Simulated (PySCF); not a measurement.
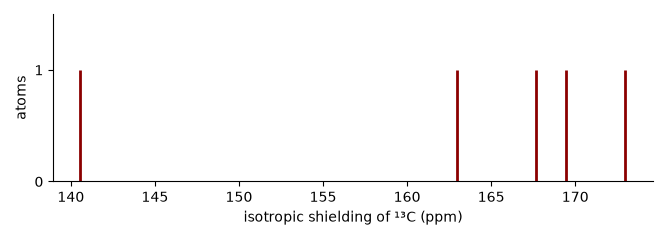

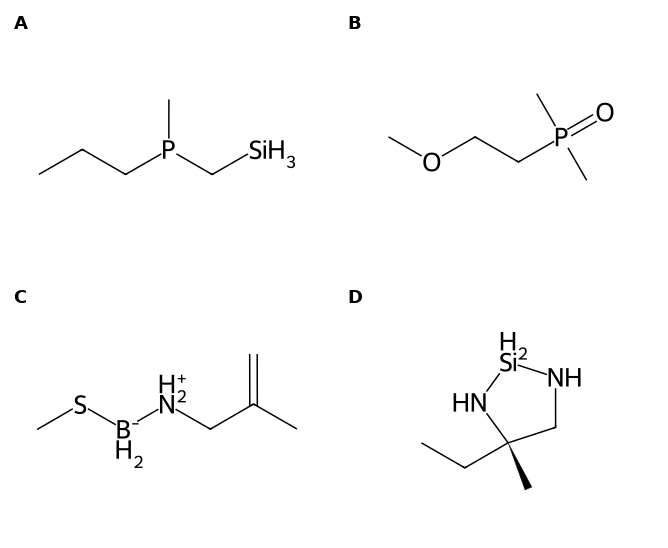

The sticks are computed shieldings of one of the molecules, for one fixed geometry (GFN2-xTB) with near-equal lines merged to their mean. Low shielding means a high chemical shift. Method: GIAO PBE0/pcSseg-1 NMR shielding, non-relativistic, gas phase (PySCF 2.14.0).

### Which molecule gives this pattern?

A, `CCCP(C)C[SiH3]`. Its 5 C atoms give lines at 140.6, 163.0, 167.7, 169.5, 173.0 ppm.

The geometry is semi-empirical. Around B, P, Si such bond lengths and angles can be off by a tenth of an ångström or more and by several degrees, and values that hang on the shape move with them.

Run times: 4 timed runs behind this (PBE0/pcSseg-1 NMR shielding; inputs of 21 to 22 atoms) took 19 to 44 s of wall time each, on one thread of AMD EPYC 9R45 or Arm Neoverse V2. The hosts were shared, so the times are rough.
